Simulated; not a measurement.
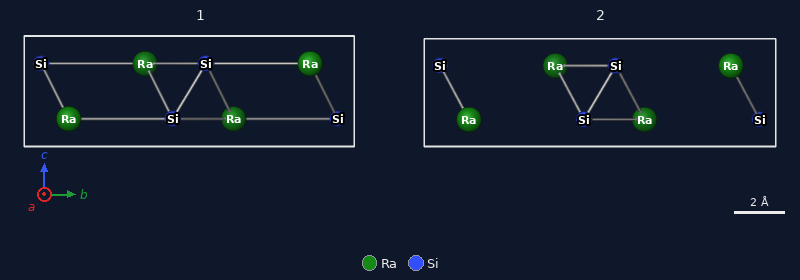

Two geometries of crystalline RaSi (built on the CrB type) (coarse preliminary run), drawn at one scale. One is the start of a relaxation, the other its converged end. The picture is a ball-and-stick view of the conventional cell (2 times the calculation's cell), seen along the a axis. Lengths and directions refer to the drawn axes.

These are results of DFT PBE, scalar-relativistic, plane waves, PAW, not measurements. Settings: plane-wave cutoff 600 eV; k-point mesh 4 × 4 × 4; occupations gaussian; smearing width 0.05 eV; no spin polarisation; cell relaxed at fixed volume; force threshold 0.04 eV/Å; at most 40 steps.

> Which geometry has the lower energy?

Structure 1 is the relaxed one. Case: volume 37.186 Å^3/atom. After 4 accepted moves (5 points after the start) the energy has fallen by 42.7 meV per cell of the calculation. The largest force component goes from 0.24 to 0.026 eV/Å. Pressure: 0.40 GPa at the start and −1.23 GPa at the end. The SCF was repeated once at an unchanged geometry on a basis and grid sized afresh for the cell, which shifted the energy by less than 0.05 meV per cell of the calculation at most. The largest moves relative to the cell, 0.094 Å, are those of Ra atoms. Largest moves by element: Ra 0.094 Å, Si 0.069 Å. The drawn cell changes at constant volume: a 4.890 → 5.069 Å (+3.7 %), b 14.089 → 13.236 Å (−6.1 %), c 4.318 → 4.434 Å (+2.7 %). Near-neighbour distances that change, for instance: Ra–Si 4.617 → 4.174 Å, Ra–Si 3.458 → 3.544 Å, Si–Si 2.509 → 2.589 Å, Ra–Si 3.446 → 3.521 Å. Among the angles between lasting bonds that change: Si–Ra–Si 141.2° → 143.6°. The space group stays Cmcm (No. 63).

Cost: the PBE fixed-volume relaxation behind this (4 atoms in its input) took 2.1 min of wall time on 4 threads (processor not recorded). The program was a development build.
